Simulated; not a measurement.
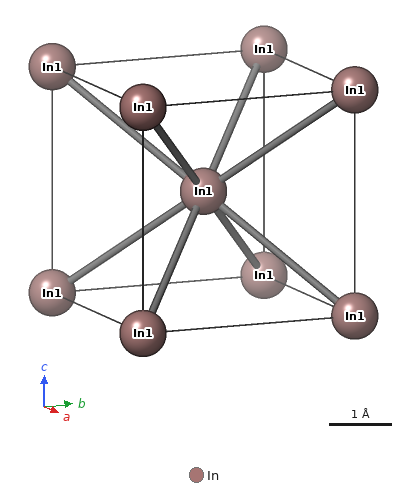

Figure 1. The input geometry of run 1 (ball-and-stick view of the cell 2 times as large as that of the calculation, set on its symmetry axes, seen slightly off an axis; atoms are numbered from 1 in the order of the input). Near neighbours in the crystal (not all of them lie inside the picture): In has 8 In at 3.26 Å.

**What a change does: single-point calculation on In**

System: In (Im-3m, 1 atom in the cell).
Method of run 1: DFT PBE, scalar-relativistic, plane waves, PAW, no spin polarisation.

The structure was built on a prototype by a generator; it need not be a known phase. Text and figures count atoms from 1; the logs count them from 0 in places.

**Input file, run 1**
```yaml
crystal:
  lattice:
    - [-1.8800644127, 1.8800644127, 1.8800644127]
    - [1.8800644127, -1.8800644127, 1.8800644127]
    - [1.8800644127, 1.8800644127, -1.8800644127]
  atoms:
    - { symbol: In, position: [0.0, 0.0, 0.0] }
basis:
  ecutwfc: 600
  ecutrho_ratio: 5
kpoints:
  mp_grid: { grid: [8, 8, 8] }
hamiltonian:
  xc: pbe
scf:
  occupations: { method: gaussian, width: 0.05 }
output:
  forces: true
  stress: true
  eigenvalues: true
```

Hardware: 4 threads of an Arm (aarch64) CPU, shared host.

**Output, shortened to warnings, some set-up lines, iterations and results (run 1)**
```
Basis set: ecut = 600 eV, 935 PW (Γ), exchange–correlation on 60×60×60 points (8 copies of the dense FFT grid, shifted against one another)
Symmetry: 48 space group operations
k-points: 29 of 512
Initial density: superposition of atomic densities (neutral atoms: chi_scale 0, normalization atom), corrected by the library's trained network
[...]
SCF iter   1: F=—  HF=-5597.797307 eV  |F-HF|=—  |Δ(HF+E_count)|=         —  Δρ=8.43e-4  dr2=9.35e-5  ethr=1.77e-3  ⟨swp⟩=6.0  Hψ=1967  notcnv=0
SCF iter   2: F=—  HF=-5597.796917 eV  |F-HF|=—  |Δ(HF+E_count)|=   3.90e-4  Δρ=4.77e-4  dr2=3.63e-5  ethr=7.19e-7  ⟨swp⟩=2.1  Hψ=725  notcnv=0
SCF iter   3: F=—  HF=-5597.796951 eV  |F-HF|=—  |Δ(HF+E_count)|=   3.43e-5  Δρ=3.43e-4  dr2=1.51e-5  ethr=2.79e-7  ⟨swp⟩=2.0  Hψ=495  notcnv=0  defer=2
SCF iter   4: F=—  HF=-5597.796943 eV  |F-HF|=—  |Δ(HF+E_count)|=   7.50e-6  Δρ=1.84e-4  dr2=4.11e-6  ethr=1.16e-7  ⟨swp⟩=2.0  Hψ=457  notcnv=0  defer=2
SCF iter   5: F=—  HF=-5597.796944 eV  |F-HF|=—  |Δ(HF+E_count)|=   4.01e-7  Δρ=1.83e-4  dr2=4.71e-6  ethr=3.16e-8  ⟨swp⟩=2.0  Hψ=495  notcnv=0
SCF iter   6: F=—  HF=-5597.796942 eV  |F-HF|=—  |Δ(HF+E_count)|=   1.84e-6  Δρ=1.08e-4  dr2=1.59e-6  ethr=3.16e-8  ⟨swp⟩=2.0  Hψ=452  notcnv=0  defer=1
SCF iter   7: F=—  HF=-5597.796941 eV  |F-HF|=—  |Δ(HF+E_count)|=   8.43e-7  Δρ=3.86e-5  dr2=1.92e-7  ethr=1.22e-8  ⟨swp⟩=2.2  Hψ=467  notcnv=0  defer=1
SCF iter   8: F=-5597.796941 eV  HF=-5597.796941 eV  |F-HF|=1.27e-8  |Δ(HF+E_count)|=   1.11e-7  Δρ=9.37e-6  dr2=1.07e-8  ethr=7.69e-10  ⟨swp⟩=5.3  Hψ=1147  notcnv=0
SCF 1 converged in 8 iterations: F = -5597.796941 eV  dr2 = 1.07e-8
SCF converged after 8 iterations
Free energy (F): -5597.796941 eV
Harris-Foulkes:  -5597.796941 eV  (|F-HF|=1.27e-8)
Internal energy: -5597.794119 eV  (E = F + TS)
E sigma→0 (E₀):  -5597.795530 eV
Entropy (-TS):   -0.002822 eV (-2.822 meV/atom)
Fermi energy:    10.164413 eV
--- Per-component energies (eV) ---
  E_band       = -26.043689
  E_kinetic    = 241.408602
  E_local      = -1084.260412  (includes V_loc(G=0)·N_el)
  E_nonlocal   = 365.904103
  E_hartree    = 424.814892
  E_xc         = -216.059588
  E_vxc        = -100.037330  (∫ρ·V_xc dr)
  E_paw        = -4151.953172  (= ΣΔE_a)
  E_vpaw       = -298.692085  (= ΣTr[D̂ρ^β])
  E_aug_tail   = 0.000001  (compensation charges beyond the density's cutoff)
  E_ewald      = -1177.648545
  E_smearing   = -0.002822  (= −TS)
  E_closure    = -0.000000  (closes the sum)
  Σ components = -5597.796941   (vs F -5597.796941, Δ=0.00e0)
--- Forces (eV/Å), atoms counted from 1 ---
  atom   1  In    -0.00000000     0.00000000     0.00000000
  max |Σ_I F_I| component: 1.44e-31 eV/Å
--- Stress (GPa, compression-positive) ---
        1.751679       0.000000       0.000000
        0.000000       1.751679       0.000000
       -0.000000      -0.000000       1.751679
  P = ⅓ Tr σ = 1.7517 GPa (17.517 kbar)
```

The input of run 2 differs as follows (lines with − go, lines with + come):
```diff
-    - [-1.8800644127, 1.8800644127, 1.8800644127]
-    - [1.8800644127, -1.8800644127, 1.8800644127]
-    - [1.8800644127, 1.8800644127, -1.8800644127]
+    - [-1.8700426082, 1.8700426082, 1.8700426082]
+    - [1.8700426082, -1.8700426082, 1.8700426082]
+    - [1.8700426082, 1.8700426082, -1.8700426082]
```

Predict how the results change.

With the same functional and potentials, run 2 lies 5.5 meV per atom higher. The pressure goes from 1.75 to 2.42 GPa. The volume per atom goes from 26.58 to 26.16 Å³. The cell is scaled evenly with the atoms at fixed fractional positions, so −ΔP/Δ ln V estimates the bulk modulus midway between the two volumes: about 42 GPa. The number of SCF iterations is the same. The plane waves at Γ go from 935 to 887.

**Output, shortened to warnings, some set-up lines, iterations and results (run 2)**
```
Basis set: ecut = 600 eV, 887 PW (Γ), exchange–correlation on 60×60×60 points (8 copies of the dense FFT grid, shifted against one another)
Symmetry: 48 space group operations
k-points: 29 of 512
Initial density: superposition of atomic densities (neutral atoms: chi_scale 0, normalization atom), corrected by the library's trained network
[...]
SCF iter   1: F=—  HF=-5597.791825 eV  |F-HF|=—  |Δ(HF+E_count)|=         —  Δρ=8.79e-4  dr2=1.04e-4  ethr=1.77e-3  ⟨swp⟩=5.9  Hψ=1961  notcnv=0
SCF iter   2: F=—  HF=-5597.791428 eV  |F-HF|=—  |Δ(HF+E_count)|=   3.96e-4  Δρ=5.01e-4  dr2=3.97e-5  ethr=8.02e-7  ⟨swp⟩=2.1  Hψ=725  notcnv=0
SCF iter   3: F=—  HF=-5597.791458 eV  |F-HF|=—  |Δ(HF+E_count)|=   2.98e-5  Δρ=3.28e-4  dr2=1.34e-5  ethr=3.05e-7  ⟨swp⟩=2.0  Hψ=495  notcnv=0  defer=2
SCF iter   4: F=—  HF=-5597.791451 eV  |F-HF|=—  |Δ(HF+E_count)|=   6.54e-6  Δρ=1.86e-4  dr2=4.12e-6  ethr=1.03e-7  ⟨swp⟩=2.0  Hψ=454  notcnv=0  defer=2
SCF iter   5: F=—  HF=-5597.791453 eV  |F-HF|=—  |Δ(HF+E_count)|=   1.29e-6  Δρ=2.10e-4  dr2=6.02e-6  ethr=3.17e-8  ⟨swp⟩=2.0  Hψ=495  notcnv=0
SCF iter   6: F=—  HF=-5597.791450 eV  |F-HF|=—  |Δ(HF+E_count)|=   2.43e-6  Δρ=1.23e-4  dr2=1.98e-6  ethr=3.17e-8  ⟨swp⟩=2.0  Hψ=459  notcnv=0
SCF iter   7: F=—  HF=-5597.791449 eV  |F-HF|=—  |Δ(HF+E_count)|=   1.09e-6  Δρ=4.09e-5  dr2=2.08e-7  ethr=1.52e-8  ⟨swp⟩=2.3  Hψ=474  notcnv=0  defer=1
SCF iter   8: F=-5597.791449 eV  HF=-5597.791449 eV  |F-HF|=1.15e-8  |Δ(HF+E_count)|=   1.24e-7  Δρ=9.07e-6  dr2=9.63e-9  ethr=7.69e-10  ⟨swp⟩=5.3  Hψ=1169  notcnv=0
SCF 1 converged in 8 iterations: F = -5597.791449 eV  dr2 = 9.63e-9
SCF converged after 8 iterations
Free energy (F): -5597.791449 eV
Harris-Foulkes:  -5597.791449 eV  (|F-HF|=1.15e-8)
Internal energy: -5597.788780 eV  (E = F + TS)
E sigma→0 (E₀):  -5597.790115 eV
Entropy (-TS):   -0.002669 eV (-2.669 meV/atom)
Fermi energy:    10.390491 eV
--- Per-component energies (eV) ---
  E_band       = -23.374925
  E_kinetic    = 241.601986
  E_local      = -1074.442489  (includes V_loc(G=0)·N_el)
  E_nonlocal   = 365.921340
  E_hartree    = 421.229788
  E_xc         = -216.138578
  E_vxc        = -100.151190  (∫ρ·V_xc dr)
  E_paw        = -4152.001109  (= ΣΔE_a)
  E_vpaw       = -298.767583  (= ΣTr[D̂ρ^β])
  E_aug_tail   = 0.000001  (compensation charges beyond the density's cutoff)
  E_ewald      = -1183.959719
  E_smearing   = -0.002669  (= −TS)
  E_closure    = 0.000000  (closes the sum)
  Σ components = -5597.791449   (vs F -5597.791449, Δ=0.00e0)
--- Forces (eV/Å), atoms counted from 1 ---
  atom   1  In    -0.00000000     0.00000000     0.00000000
  max |Σ_I F_I| component: 8.22e-33 eV/Å
--- Stress (GPa, compression-positive) ---
        2.424556       0.000000       0.000000
       -0.000000       2.424556      -0.000000
        0.000000      -0.000000       2.424556
  P = ⅓ Tr σ = 2.4246 GPa (24.246 kbar)
```

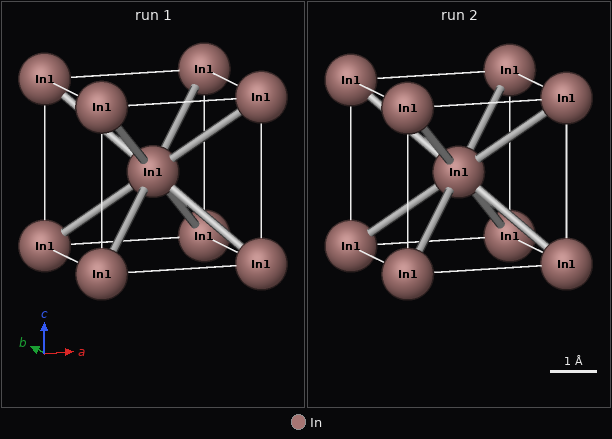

Figure 2. The two input geometries at one scale (ball-and-stick view of the cell 2 times as large as that of the calculation, set on its symmetry axes, seen slightly off an axis). No atom moves by more than 0.005 Å relative to the cell. The drawn cell changes as follows: a = b = c 3.760 → 3.740 Å (−0.5 %); the volume changes by −1.6 %. Among the contacts that change: In1–In1 3.256 → 3.239 Å.

**The two runs side by side**

```tsv
quantity	run 1	run 2
outcome	converged	converged
free energy per atom (eV)	−5597.7969	−5597.7914
energy per atom, smearing taken to zero (eV)	−5597.7955	−5597.7901
gap on the mesh (eV)	0.00	0.00
pressure (GPa)	1.75	2.42
volume per atom (Å³)	26.58	26.16
largest force (eV/Å)	0.000	0.000
SCF iterations	8	8
irreducible k-points	29	29
plane waves at Γ	935	887
```

Two timed runs behind this (PBE single point) needed 0.42 s of wall time each, on 4 threads (processor not recorded). The program was a development build.
